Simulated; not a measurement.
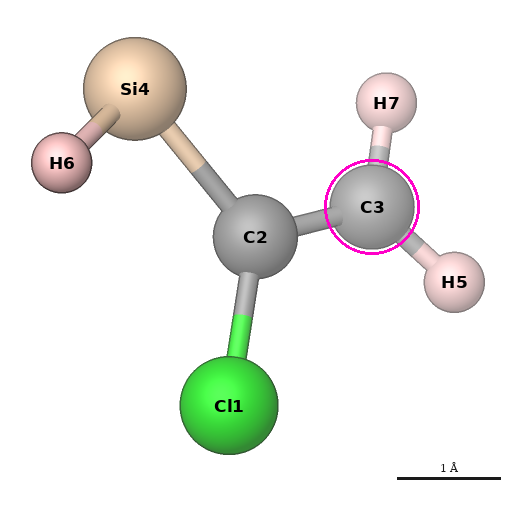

Orthographic view. Depth is shown by fading: the farther an atom, the more it takes the colour of the background. Computed geometry: PBE-D4/def2-SVP optimisation. No frequency run is at hand to confirm it as a minimum.

> Name the neighbours of the circled atom.

The circled atom is C3; it is bonded to C2, H5, H7.

> What is the shortest path along bonds from the circled atom to H6?

C3–C2–Si4–H6, 3 bonds; through space the two are 3.79 Å apart.

> Which two atoms are farthest apart in space?

H5 and H6, 4.67 Å.

> Which atom is nearest the viewer?

H6, 1.6 Å in front of the mean position.

The run behind this (7 atoms in its input) needed 68 s (wall time) on 2 threads of Arm Neoverse N1. The host was shared, so the time is rough. The program was a development build.
